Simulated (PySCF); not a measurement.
Property calculation of C2H5S (charge −1)

System: C2H5S, charge −1, SMILES CC[S-].
Method: MP2/4-31G, RHF (PySCF 2.14.0).

The geometry comes from this level: GFN2-xTB.

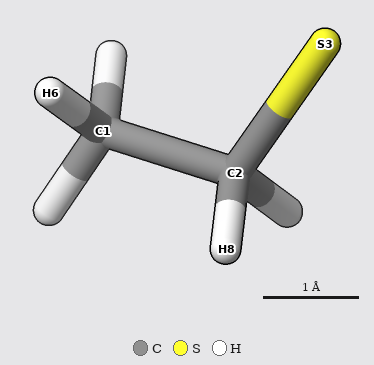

Figure 1. The structure (stick view, seen at a tilt; atoms are numbered from 1 in the order of the input). Bond lengths as drawn: C–C 1.52 Å, C–H 1.09 to 1.10 Å and C–S 1.81 Å.

Input file (input.py)
```python
import numpy
from pyscf import gto, scf, mp, lo
from rdkit import Chem

rd = Chem.MolFromMolFile('mol.sdf', removeHs=False, sanitize=False)
xyz = rd.GetConformer().GetPositions()
geom = [(a.GetSymbol(), tuple(x)) for a, x in zip(rd.GetAtoms(), xyz)]
for s, x in geom:
    print('%-2s %12.6f %12.6f %12.6f' % (s, *x))

molecule = gto.M(
    atom=geom,
    cart=True,
    charge=-1,
    basis='4-31g',
    verbose=4,
    max_memory=1860,
)

hf = molecule.RHF()
hf.kernel()

pt = mp.MP2(hf).run()
etot = pt.e_tot
print('E = %.10f Eh' % etot)
dip = hf.dip_moment()
pop, q = hf.mulliken_pop()
quad = hf.quad_moment()
occ = hf.mo_coeff[:, hf.mo_occ > 0]
iaos = lo.vec_lowdin(lo.iao.iao(molecule, occ), hf.get_ovlp())
c = iaos.T @ hf.get_ovlp() @ occ
pop_iao, q_iao = scf.hf.mulliken_pop(lo.iao.reference_mol(molecule), (c * hf.mo_occ[hf.mo_occ > 0]) @ c.T, numpy.eye(c.shape[0]), verbose=0)
print('IAO charges', numpy.round(q_iao, 4))
dm_corr = pt.make_rdm1(ao_repr=True)
dip_corr = hf.dip_moment(molecule, dm_corr)
```

File mol.sdf
```

     RDKit          3D

  8  7  0  0  0  0  0  0  0  0999 V2000
   -0.4530    0.5842   -0.3092 C   0  0  0  0  0  0  0  0  0  0  0  0
    0.2982   -0.6213    0.2453 C   0  0  0  0  0  0  0  0  0  0  0  0
    1.9206   -0.1753    0.9043 S   0  0  0  0  0  0  0  0  0  0  0  0
   -1.4352    0.2997   -0.7050 H   0  0  0  0  0  0  0  0  0  0  0  0
    0.1284    1.0452   -1.1072 H   0  0  0  0  0  0  0  0  0  0  0  0
   -0.5917    1.3253    0.4777 H   0  0  0  0  0  0  0  0  0  0  0  0
    0.4295   -1.3697   -0.5514 H   0  0  0  0  0  0  0  0  0  0  0  0
   -0.2967   -1.0880    1.0455 H   0  0  0  0  0  0  0  0  0  0  0  0
  2  1  1  0
  3  2  1  0
  4  1  1  0
  5  1  1  0
  6  1  1  0
  7  2  1  0
  8  2  1  0
M  CHG  1   3  -1
M  END
$$$$
```

Launch command:
```bash
OMP_NUM_THREADS=1 python input.py
```

Output
```
C     -0.453000     0.584200    -0.309200
C      0.298200    -0.621300     0.245300
S      1.920600    -0.175300     0.904300
H     -1.435200     0.299700    -0.705000
H      0.128400     1.045200    -1.107200
H     -0.591700     1.325300     0.477700
H      0.429500    -1.369700    -0.551400
H     -0.296700    -1.088000     1.045500

PySCF version 2.14.0

[INPUT] num. atoms = 8
[INPUT] num. electrons = 34
[INPUT] charge = -1
[INPUT] spin (= nelec alpha-beta = 2S) = 0
[INPUT] symmetry False subgroup None
[INPUT] Mole.unit = angstrom
[INPUT] Cartesian GTO integrals (6d 10f)
[INPUT] Symbol           X                Y                Z      unit          X                Y                Z       unit  Magmom
[INPUT]  1 C     -0.453000000000   0.584200000000  -0.309200000000 AA   -0.856045934428   1.103978001971  -0.584303317716 Bohr   0.0
[INPUT]  2 C      0.298200000000  -0.621300000000   0.245300000000 AA    0.563516330345  -1.174086841192   0.463549818356 Bohr   0.0
[INPUT]  3 S      1.920600000000  -0.175300000000   0.904300000000 AA    3.629407994840  -0.331268989636   1.708879334444 Bohr   0.0
[INPUT]  4 H     -1.435200000000   0.299700000000  -0.705000000000 AA   -2.712134933976   0.566350919532  -1.332256917818 Bohr   0.0
[INPUT]  5 H      0.128400000000   1.045200000000  -1.107200000000 AA    0.242640834394   1.975141745395  -2.092304765118 Bohr   0.0
[INPUT]  6 H     -0.591700000000   1.325300000000   0.477700000000 AA   -1.118150947905   2.504454032886   0.902722169705 Bohr   0.0
[INPUT]  7 H      0.429500000000  -1.369700000000  -0.551400000000 AA    0.811637370501  -2.588357872817  -1.041994985085 Bohr   0.0
[INPUT]  8 H     -0.296700000000  -1.088000000000   1.045500000000 AA   -0.560681741158  -2.056022023527   1.975708663233 Bohr   0.0

nuclear repulsion = 98.190525455665
number of shells = 27
number of NR pGTOs = 96
number of NR cGTOs = 41
basis = 4-31g
ecp = {}

******** <class 'pyscf.scf.hf.RHF'> ********
method = RHF
initial guess = minao
damping factor = 0
level_shift factor = 0
DIIS = <class 'pyscf.scf.diis.CDIIS'>
diis_start_cycle = 1
diis_space = 8
diis_damp = 0
SCF conv_tol = 1e-09
SCF conv_tol_grad = None
SCF max_cycles = 50
direct_scf = True
direct_scf_tol = 1e-13
Set gradient conv threshold to 3.16228e-05
Initial guess from minao.
init E= -475.686097589761
  HOMO = -0.255849378206453  LUMO = 0.133112347422335  gap/eV = 10.58419
cycle= 1 E= -475.514155256653  delta_E= 0.172  |g|= 0.423  |ddm|= 2.35
  HOMO = 0.0323432345897375  LUMO = 0.391218085194212  gap/eV = 9.76548
cycle= 2 E= -475.572744581874  delta_E= -0.0586  |g|= 0.172  |ddm|= 1.11
  HOMO = -0.0369679464845963  LUMO = 0.413350858727874  gap/eV = 12.25380
cycle= 3 E= -475.580609109187  delta_E= -0.00786  |g|= 0.0329  |ddm|= 0.295
  HOMO = -0.0461417534424204  LUMO = 0.414024905695074  gap/eV = 12.52177
cycle= 4 E= -475.58121373514  delta_E= -0.000605  |g|= 0.013  |ddm|= 0.0908
  HOMO = -0.0449628136764128  LUMO = 0.415858075696907  gap/eV = 12.53958
cycle= 5 E= -475.581301537346  delta_E= -8.78e-05  |g|= 0.00347  |ddm|= 0.0368
  HOMO = -0.0454925177373819  LUMO = 0.415862798772591  gap/eV = 12.55412
cycle= 6 E= -475.58131299616  delta_E= -1.15e-05  |g|= 0.000678  |ddm|= 0.0184
  HOMO = -0.045667759183511  LUMO = 0.415941529771656  gap/eV = 12.56103
cycle= 7 E= -475.581313378267  delta_E= -3.82e-07  |g|= 7.24e-05  |ddm|= 0.00347
  HOMO = -0.0456706507290578  LUMO = 0.415946408594051  gap/eV = 12.56124
cycle= 8 E= -475.581313382279  delta_E= -4.01e-09  |g|= 1.29e-05  |ddm|= 0.000337
  HOMO = -0.0456696020154709  LUMO = 0.415944753093594  gap/eV = 12.56117
cycle= 9 E= -475.581313382377  delta_E= -9.8e-11  |g|= 4.75e-06  |ddm|= 4.57e-05
  HOMO = -0.0456695388530191  LUMO = 0.41594492759168  gap/eV = 12.56117
```

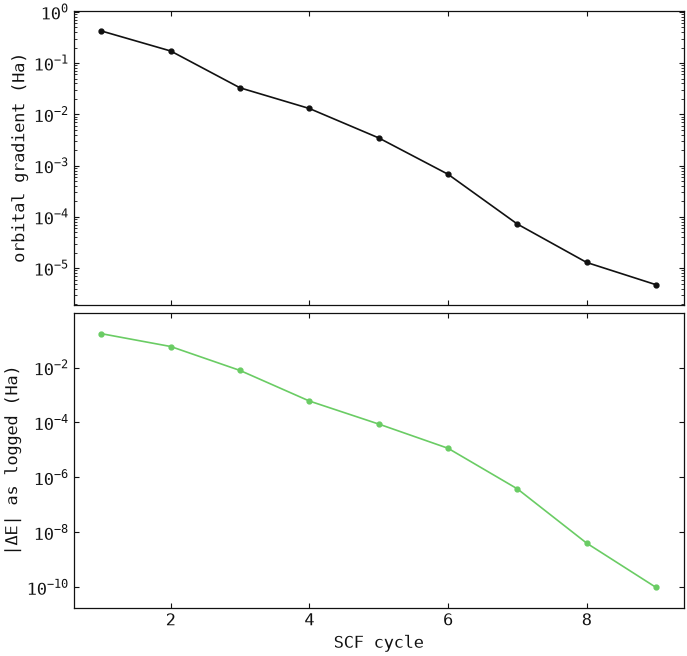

Figure 2. Convergence of the self-consistent field: orbital gradient and size of the energy change against the SCF cycle. The residual falls at every step.

```
Extra cycle  E= -475.581313382391  delta_E= -1.44e-11  |g|= 2.04e-06  |ddm|= 1.83e-05
converged SCF energy = -475.581313382391

******** <class 'pyscf.mp.mp2.RMP2'> ********
nocc = 17, nmo = 41
E(RMP2) = -475.827982142403  E_corr = -0.246668760011544
E(SCS-RMP2) = -475.831564174172  E_corr = -0.250250791781192
E_corr(same-spin) = -0.0527904464223008
E_corr(oppo-spin) = -0.193878313589243
E = -475.8279821424 Eh

WARN: System has nonzero charge -1; the dipole moment is origin-dependent.
Location of origin: [0. 0. 0.]

Dipole moment(X, Y, Z, Debye): -8.15405,  0.66833, -3.82601
 ** Mulliken pop  **
pop of  0  C 1s           1.99664
pop of  0  C 2s           0.55182
pop of  0  C 3s           0.77228
pop of  0  C 2px          0.61843
pop of  0  C 2py          0.63528
pop of  0  C 2pz          0.63028
pop of  0  C 3px          0.36144
pop of  0  C 3py          0.38812
pop of  0  C 3pz          0.42170
pop of  1  C 1s           1.99688
pop of  1  C 2s           0.52399
pop of  1  C 3s           0.87960
pop of  1  C 2px          0.61088
pop of  1  C 2py          0.60424
pop of  1  C 2pz          0.61713
pop of  1  C 3px          0.46796
pop of  1  C 3py          0.35921
pop of  1  C 3pz          0.41045
pop of  2  S 1s           1.99847
pop of  2  S 2s           2.00804
pop of  2  S 3s           0.58595
pop of  2  S 4s           1.33631
pop of  2  S 2px          1.96657
pop of  2  S 2py          1.97304
pop of  2  S 2pz          1.97264
pop of  2  S 3px          0.49436
pop of  2  S 3py          0.66749
pop of  2  S 3pz          0.65735
pop of  2  S 4px          0.58338
pop of  2  S 4py          1.22594
pop of  2  S 4pz          1.18190
pop of  3  H 1s           0.54700
pop of  3  H 2s           0.39597
pop of  4  H 1s           0.53996
pop of  4  H 2s           0.33952
pop of  5  H 1s           0.53988
pop of  5  H 2s           0.33961
pop of  6  H 1s           0.54283
pop of  6  H 2s           0.35732
pop of  7  H 1s           0.54284
pop of  7  H 2s           0.35731
 ** Mulliken atomic charges  **
charge of    0C =     -0.37599
charge of    1C =     -0.47034
charge of    2S =     -0.65144
charge of    3H =      0.05703
charge of    4H =      0.12052
charge of    5H =      0.12050
charge of    6H =      0.09985
charge of    7H =      0.09985
Traceless quadrupole moment (Debye*A):

IAO charges [-0.3767 -0.3118 -0.7819  0.0725  0.1154  0.1154  0.0836  0.0836]

WARN: System has nonzero charge -1; the dipole moment is origin-dependent.
Location of origin: [0. 0. 0.]

Dipole moment(X, Y, Z, Debye): -8.09969,  0.67397, -3.80229
```

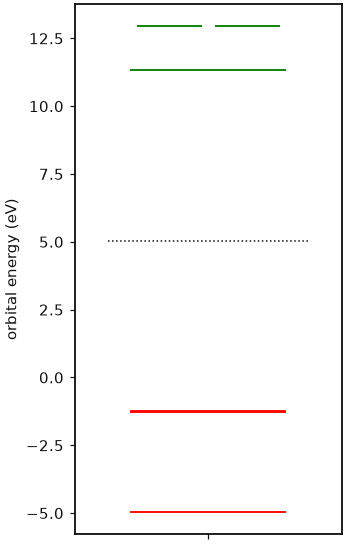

Figure 3. Orbital energies near the frontier (SCF reference); the dotted line parts filled from empty levels, and levels within 0.02 eV of each other stand side by side. Highest filled −1.24 eV, lowest empty 11.32 eV, 12.56 eV apart.

Summary

```tsv
quantity	value
outcome	converged
total energy	−475.827982 hartree
SCF energy	−475.581313 hartree
correlation energy	−0.246669 hartree
basis functions	41
HOMO of the SCF reference	−1.24 eV
LUMO of the SCF reference	11.32 eV
hardware	1 thread of Arm Neoverse V1, 24 GiB of memory available, shared host
wall time	1.1 s
peak memory	0.15 GiB
```
